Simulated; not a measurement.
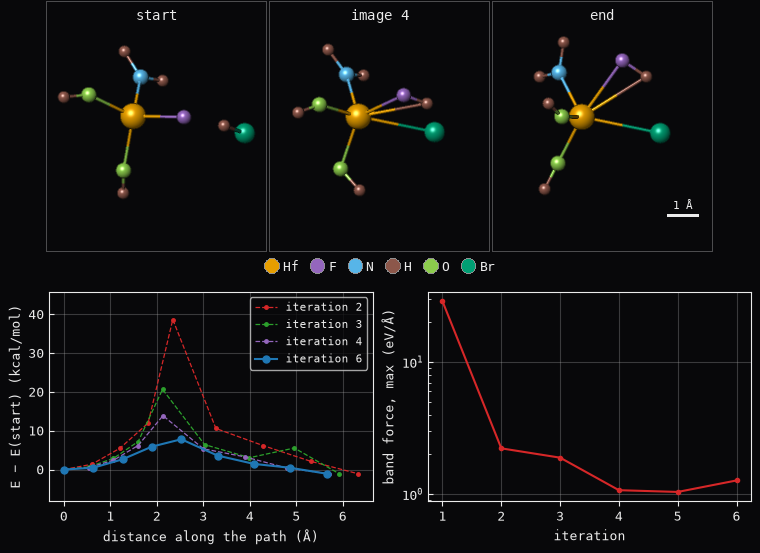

A search for the minimum-energy path of HfNH₅O₂BrF by the nudged elastic band. Images are numbered from 0 (start) to 8 (end). The plot follows the band through its iterations. The picture is a ball-and-stick view, seen at a tilt.

These are results of RKS PBE/def2-SVP, not measurements. Settings: 7 movable images; climbing image; force threshold 0.03 eV/Å; iteration limit 6; starting path through a guess of the saddle point.

How did the profile develop, and is the result final?

Answer. The result isn't final. The band hadn't converged when the run stopped after 6 iterations. The largest component of the band force went from 29 to 1.3 eV/Å. The barrier read from it is provisional: over the last two iterations the highest image moved from 13.9 kcal/mol to 7.8 kcal/mol. The iteration limit was low. The first iteration put the highest image at 146.4 kcal/mol. The energy climbs by 7.8 kcal/mol to image 4 and then falls by 8.9 kcal/mol, so the end point sits at −1.1 kcal/mol.

Timing: the PBE/def2-SVP path search behind this (11 atoms in its input) lasted 1.8 min of wall time on 4 threads of Arm Neoverse V1, with a peak memory of 0.23 GiB. The host was shared with other jobs. The program was a development build.
